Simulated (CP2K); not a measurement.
# Aminoacetonitrile: bond lengths and angles

Aminoacetonitrile (C₂H₄N₂), its geometry optimised with PBE in CP2K. Hydrogen atoms carry no label.

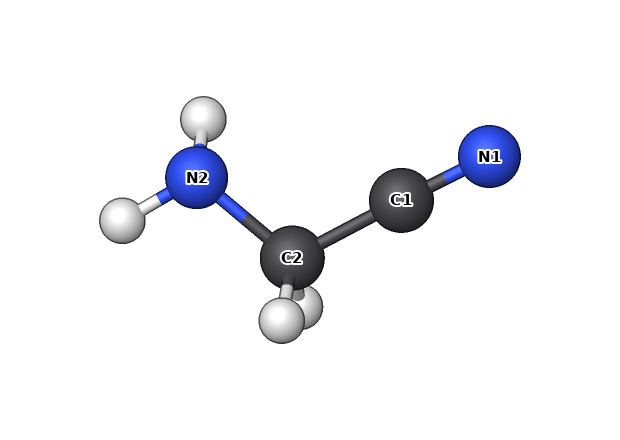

All atoms other than hydrogen lie in one plane, to within 0.01 Å. Among the bonds without hydrogen the shortest is an N–C bond with 1.164 Å, the longest a C–N bond with 1.471 Å.

| bond | length (Å) |
| --- | --- |
| N1–C1 | 1.164 |
| C1–C2 | 1.467 |
| C2–N2 | 1.471 |

| angle | degrees |
| --- | --- |
| N1–C1–C2 | 177.8 |
| C1–C2–N2 | 111.6 |

Cost of the run (CP2K, relaxation, PBE, C2H4N2, 8 atoms, basis TZV2P-MOLOPT): 2.3 min of wall time on 2 threads of Arm Neoverse V2, shared host.
